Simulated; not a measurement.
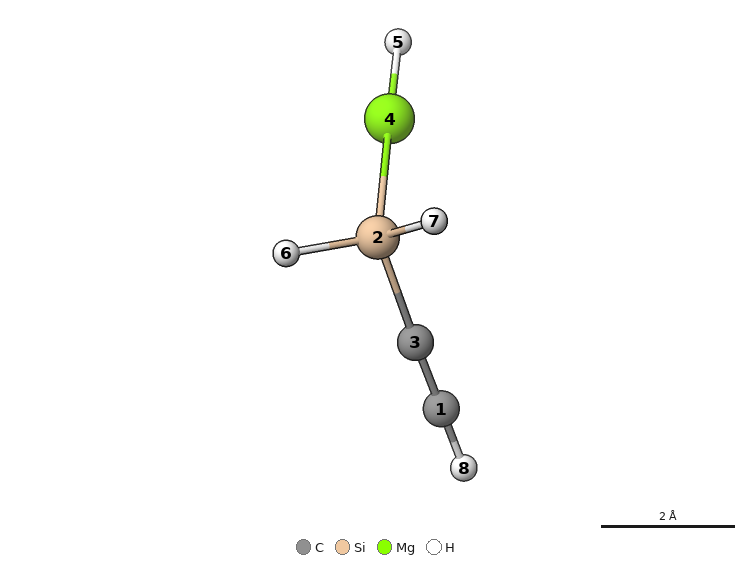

The view is orthographic, and the bar gives the scale. Computed geometry: PBE0-D4/def2-TZVP optimisation. No frequency run is at hand to confirm it as a minimum.

Reconstruct the coordinates (Å) as seen: x to the right, y up, z towards the viewer, origin at the mean of the atomic positions.

```xyz
8
C2H4MgSi
C    0.61  -2.22  -0.41
Si  -0.35   0.36   0.88
C    0.22  -1.22   0.15
Mg  -0.17   2.15  -0.98
H   -0.04   3.31  -2.22
H   -1.73   0.12   1.40
H    0.50   0.61   2.08
H    0.95  -3.11  -0.89
```

Time and hardware: the PBE0-D4/def2-TZVP run behind this (8 atoms in its input) took 37 s of wall time on 2 threads of Intel Xeon Platinum 8175M. The host was shared, so the time is rough. The program was a development build.
